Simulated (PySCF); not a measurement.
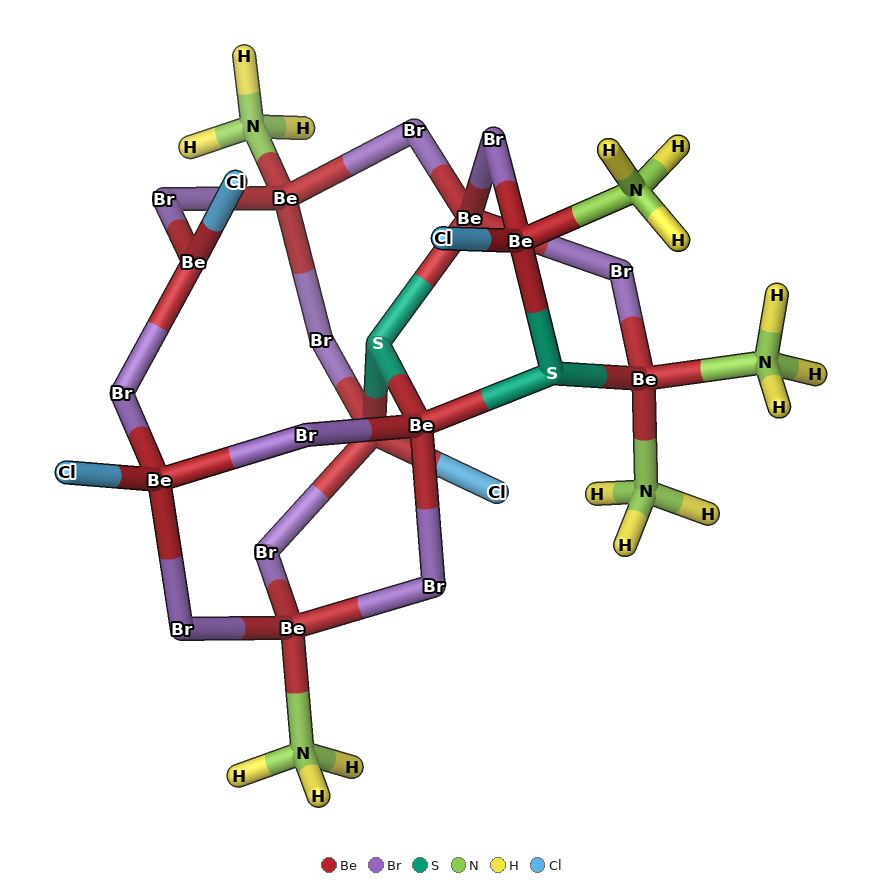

The geometry was computed by an optimisation with GFN2-xTB. No frequency run is at hand to confirm it as a minimum. Method: PBE0/def2-SVP, gas phase (PySCF 2.14.0). Excitations: vertical, Tamm–Dancoff approximation.

What is the HOMO–LUMO gap?

5.20 eV.

Estimate the HOMO energy (Kohn–Sham orbital).

−5.75 eV.

Estimate the dipole moment.

21.27 D.

Estimate the lowest vertical singlet excitation.

4.53 eV.

The geometry is semi-empirical. Around Be, Br such bond lengths and angles can be off by a tenth of an ångström or more and by several degrees, and values that hang on the shape move with them.

Run time: the PySCF run behind this (45 atoms in its input) took 3.2 min of wall time on 8 threads of Arm Neoverse V2, with a peak memory of 6.5 GiB. The host was shared with other jobs, which can slow a run.
